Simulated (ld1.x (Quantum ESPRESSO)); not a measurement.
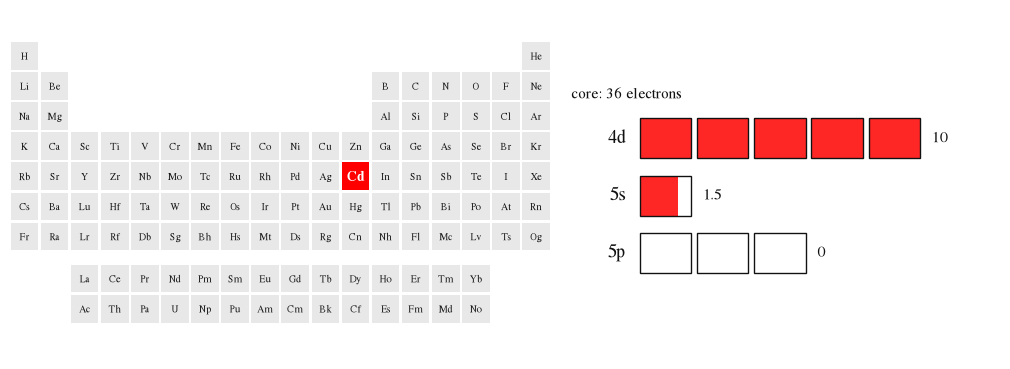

Figure 1. Left, the place of cadmium in the periodic table; right, the valence shells of the reference configuration: a box for each of the 2l + 1 orbitals, shaded by the share of the shell that is filled, with the electron count at the right.

Pseudopotential generation for Cd

Cadmium (Cd, Z = 48), core [Kr], reference valence 4d10 5s1.5 5p0 (an ion of charge +0.5), valence charge 12. Level asked for: ultrasoft potential, PBE, scalar-relativistic, made with ld1.x (Quantum ESPRESSO) 7.5.

**Input**
```
 &input
   title='Cd', zed=48., rel=1, dft='PBE', iswitch=3,
   config='[Kr] 4d10 5s1.5 5p0',
   nld=3, rlderiv=2.45, eminld=-3.0, emaxld=5.0, deld=0.02
 /
 &inputp
   pseudotype=3, tm=.true., lloc=-1, rcloc=1.50,
   nlcc=.true., new_core_ps=.true., rcore=0.70,
   which_augfun='PSQ', rmatch_augfun=1.50,
   file_pseudopw='Cd.UPF', file_wfcaegen='ae.wfc', file_wfcncgen='nc.wfc', file_beta='beta', file_chi='chi', file_wfcusgen='us.wfc'
 /
6
5S  1  0   1.50   0.00  1.95  2.10  0.0
5S  1  0   0.00   1.75  1.95  2.10  0.0
5P  2  1   0.00   0.00  2.10  2.25  0.0
5P  2  1   0.00   0.55  2.10  2.25  0.0
4D  3  2  10.00   0.00  1.30  1.50  0.0
4D  3  2   0.00  -0.65  1.30  1.50  0.0
 &test
   configts(1)='4d10 5s1.5 5p0'
 /
```

Command:
```bash
ld1.x < Cd.in > Cd.out
```

**Log**
```
     Program LD1 v.7.5
     --------------------------- All-electron run ----------------------------

     Cd
     scalar relativistic calculation

     atomic number is 48.00
     dft =PBE   lsd =0 sic =0 latt =0  beta=0.20 tr2=1.0E-14
     Exchange-correlation= PBE
                           (   1   4   3   4   0   0   0)
     mesh =1239 r(mesh) =  99.86297 a.u. xmin = -7.00 dx = 0.01250
     1 Ry =  13.60569312 eV, c = 137.03599908

     n l     nl                  e(Ry)          e(Ha)          e(eV)
     1 0     1S 1( 2.00)     -1949.9200      -974.9600    -26530.0131
     2 0     2S 1( 2.00)      -289.7502      -144.8751     -3942.2524
     2 1     2P 1( 6.00)      -260.0168      -130.0084     -3537.7088
     3 0     3S 1( 2.00)       -54.2553       -27.1277      -738.1810
     3 1     3P 1( 6.00)       -44.5021       -22.2510      -605.4819
     4 0     4S 1( 2.00)        -8.0965        -4.0483      -110.1589
     4 1     4P 1( 6.00)        -5.2343        -2.6172       -71.2169
     3 2     3D 1(10.00)       -29.2411       -14.6206      -397.8456
     4 2     4D 1(10.00)        -1.1725        -0.5863       -15.9532
     5 0     5S 1( 1.50)        -0.6785        -0.3393        -9.2318
     5 1     5P 1( 0.00)        -0.3018        -0.1509        -4.1063

     final scf error:  8.2E-15 reached in  27 iterations

     Etot =  -11189.040914 Ry,   -5594.520457 Ha, -152234.657017 eV

     Ekin =   11643.215287 Ry,    5821.607644 Ha,  158414.014161 eV
     Encl =  -27039.112373 Ry,  -13519.556187 Ha, -367885.865269 eV
     Eh   =    4515.258982 Ry,    2257.629491 Ha,   61433.228073 eV
     Exc  =    -308.402809 Ry,    -154.201405 Ha,   -4196.033982 eV

     normalization and overlap integrals

     s(1S/1S) =  1.000000  <r> =   0.0304  <r2> =    0.0012  r(max) =   0.0196
     s(2S/2S) =  1.000000  <r> =   0.1317  <r2> =    0.0204  r(max) =   0.1112
     s(2P/2P) =  1.000000  <r> =   0.1149  <r2> =    0.0161  r(max) =   0.0888
     s(3S/3S) =  1.000000  <r> =   0.3583  <r2> =    0.1468  r(max) =   0.3259
     s(3P/3P) =  1.000000  <r> =   0.3571  <r2> =    0.1480  r(max) =   0.3178
     s(4S/4S) =  1.000000  <r> =   0.8792  <r2> =    0.8759  r(max) =   0.7916
     s(4P/4P) =  1.000000  <r> =   0.9603  <r2> =    1.0569  r(max) =   0.8427
     s(3D/3D) =  1.000000  <r> =   0.3347  <r2> =    0.1333  r(max) =   0.2668
     s(4D/4D) =  1.000000  <r> =   1.2812  <r2> =    1.9969  r(max) =   0.9790
     s(5S/5S) =  1.000000  <r> =   2.7611  <r2> =    8.7525  r(max) =   2.2906
     s(5P/5P) =  1.000000  <r> =   3.8247  <r2> =   17.0667  r(max) =   3.0156

     ------------------------ End of All-electron run ------------------------

     --------------------- Generating US pseudopotential ---------------------

      Generating local potential from pseudized AE potential:
      Matching radius rcloc =   1.5000

      Local pseudo, rcloc= 1.498 Estimated cut-off energy=    11.15 Ry

      Computing core charge for nlcc:

       r > 0.71 : true rho core
      Core charge pseudized with two Bessel functions
      Integrated core pseudo-charge :  13.39
      Wfc-us  5S rcutus= 2.125  Estimated cut-off energy=     9.57 Ry
      Wfc-us  5S rcutus= 2.125  Estimated cut-off energy=    13.61 Ry
      Wfc-us  5P rcutus= 2.234  Estimated cut-off energy=    14.13 Ry
      Wfc-us  5P rcutus= 2.234  Estimated cut-off energy=    15.13 Ry
      Wfc-us  4D rcutus= 1.498  Estimated cut-off energy=    51.75 Ry
      Wfc-us  4D rcutus= 1.498  Estimated cut-off energy=    54.11 Ry

 %%%%%%%%%%%%%%%%%%%%%%%%%%%%%%%%%%%%%%%%%%%%%%%%%%%%%%%%%%%%%%%%%%%%%%%%%%%%%%
     Error in routine find_q (1):
     problem finding q
 %%%%%%%%%%%%%%%%%%%%%%%%%%%%%%%%%%%%%%%%%%%%%%%%%%%%%%%%%%%%%%%%%%%%%%%%%%%%%%

     stopping ...
```

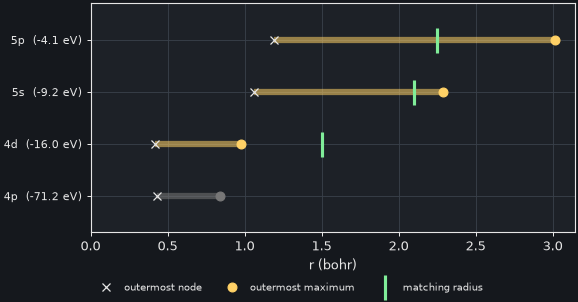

Figure 2. Outer shells of the all-electron reference atom: each bar runs from the outermost node (or the nucleus) to the outermost maximum of u(r); the tick is the radius chosen for the pseudo-wave. Shells without a tick have no pseudo-wave of their own. Levels, nodes and maxima are from ld1.x, scalar-relativistic.

- Radii against the shells: 4d: 1.50 bohr, outside the maximum; 5s: 2.10 bohr, between node and maximum; 5p: 2.25 bohr, between node and maximum.

**What the run reported**

| quantity | value |
| --- | --- |
| outcome | ended with an error |
| hardware | 1 CPU thread, shared host |

**Diagnosis**

The generator stopped with the message “find_q: problem finding q”. In words: no Bessel wave vectors were found that match the logarithmic derivative at the chosen radius.

Time and hardware: the calculation behind this lasted 0.15 s of wall time on one thread (processor not recorded).
